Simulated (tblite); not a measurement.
# Frequency calculation of C$_{3}$H$_{8}$BClN$_{2}$

System: C$_{3}$H$_{8}$BClN$_{2}$.
Method: GFN2-xTB harmonic vibrations, gas phase (tblite 0.8.0).

It belongs to a series of runs on one base structure; here: constitutional isomer.

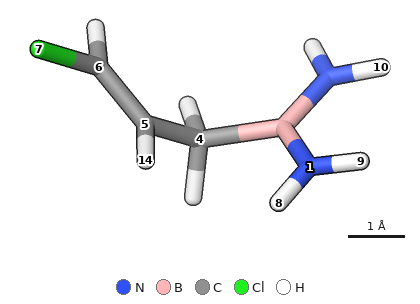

The input geometry (stick view, seen at a tilt; atoms are numbered from 1 in the order of the input). Bond lengths as drawn: B–C 1.61 Å, B–N 1.40 Å, C–C 1.32 to 1.49 Å, C–Cl 1.73 Å, C–H 1.08 to 1.09 Å and H–N 1.00 Å.

**Input file**
```
{"job": {"kind": "ir", "xc": "GFN2-xTB", "basis": "xTB"}, "charge": 0, "multiplicity": 1}
N     -1.508597     1.157310    -0.556266
B     -1.089662     0.155555     0.328844
N     -1.650564     0.061903     1.608971
C      0.028981    -0.908462    -0.134535
C      1.293610    -0.231005    -0.534770
C      2.423757    -0.319835     0.143627
Cl     3.862393     0.518596    -0.325116
H     -1.126831     1.272421    -1.476378
H     -2.188559     1.857838    -0.320672
H     -2.350791     0.694867     1.952707
H     -1.386245    -0.634874     2.280212
H      0.236503    -1.626910     0.658054
H     -0.349802    -1.464005    -0.995000
H      1.251705     0.385314    -1.422042
H      2.549690    -0.910722     1.036588
```

The first line tells a small driver script what to run in tblite; the rest is the geometry in Å.

Command:
```bash
OMP_NUM_THREADS=1 python <driver script> task.json out
```

**Log**
```
mode    cm-1     km/mol
  1      -9.3      0.08
  2      58.6      0.43
  3     125.2      0.35
  4     227.9      0.14
  5     250.6      0.83
  6     314.0      1.33
  7     350.1      0.38
  8     377.6      1.12
  9     395.5      2.56
 10     469.0      9.76
 11     480.5    414.17
 12     503.8      2.17
 13     518.6     22.58
 14     695.0      2.56
 15     751.3      2.18
 16     780.6      9.61
 17     805.2      6.86
 18     874.8     39.35
 19     889.4     36.32
 20     985.2     19.40
 21    1065.2      5.21
 22    1131.2     55.79
 23    1191.0      2.68
 24    1237.4     24.77
 25    1264.2    231.62
 26    1280.3     53.00
 27    1401.8    237.57
 28    1473.4      6.62
 29    1540.5    239.78
 30    1541.5     43.57
 31    1682.0      0.44
 32    2966.0     45.62
 33    3003.7     40.07
 34    3069.0     19.43
 35    3084.7     25.73
 36    3512.2      1.98
 37    3516.9      3.30
 38    3559.0      0.83
 39    3564.4      4.76
```

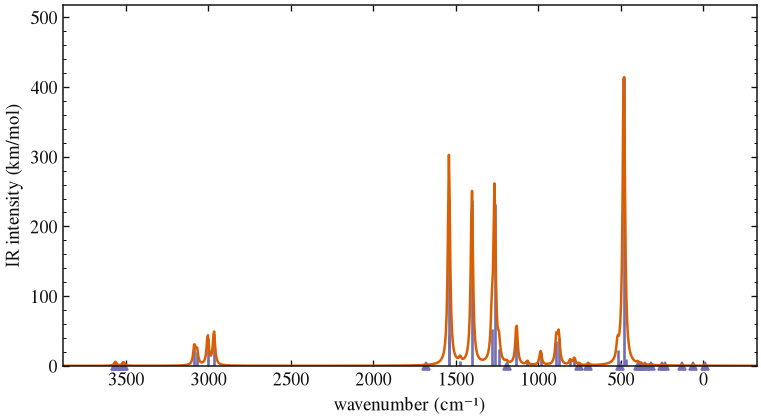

Harmonic infrared spectrum, unscaled: sticks (degenerate modes added up, dark ones marked on the axis) with a Lorentzian envelope of 16 cm⁻¹ full width, scaled to the tallest stick; imaginary modes are drawn at negative wavenumbers. 39 modes from 9i to 3564 cm⁻¹, 1 imaginary beyond 8i (9i cm⁻¹): not a clean minimum; so soft a mode can be a shallow saddle, an incomplete relaxation or noise of the force constants. The strongest line is at 480 cm⁻¹ (414 km/mol).

**Key numbers**

```tsv
quantity	value
outcome	converged
total energy	−602.7180 eV
zero-point energy	72.8180 kcal/mol
hardware	1 CPU thread, shared host
wall time	0.71 s
peak memory	0.18 GiB
```

Hardware used: one thread of Arm Neoverse N1. The machine was shared with other jobs.
